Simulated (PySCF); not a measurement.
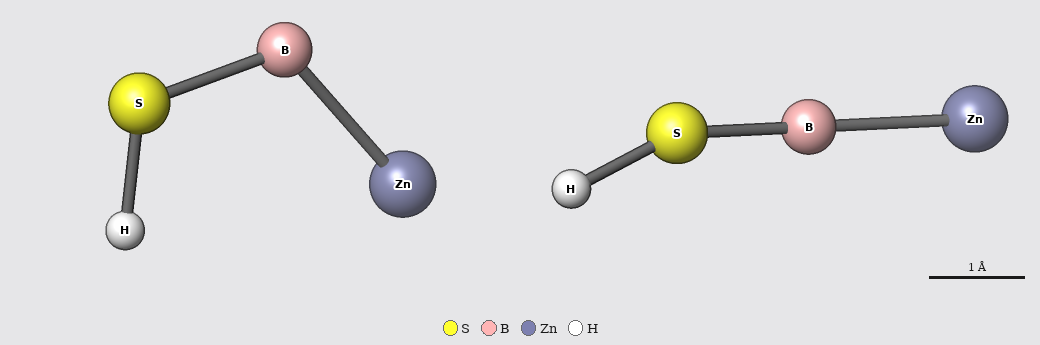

Two geometries of ZnBHS, drawn at one scale. One is the start of a relaxation, the other its converged end. Style: ball-and-stick. Shown at a tilt.

Method: RKS PBE-D4/def2-SVP, density fitting in PySCF. 

> Which geometry has the lower energy?

The left one is the relaxed one. After 16 geometry steps the energy has fallen by 1.598 eV. The H atom moves most after the best rigid fit: 1.07 Å. By element the largest moves are H 1.07 Å, Zn 0.89 Å, B 0.85 Å, S 0.42 Å. Near-neighbour distances that change, for instance: B–S 1.610 → 1.808 Å, B–Zn 2.037 → 2.195 Å, H–S 1.360 → 1.373 Å. Bond angles that change, for instance: S–B–Zn 179.9° → 120.0°, B–S–H 156.1° → 108.0°.

The PySCF run behind this (4 atoms in its input) took 55 s on 2 threads of AMD EPYC 7B13. The host was shared with other jobs.
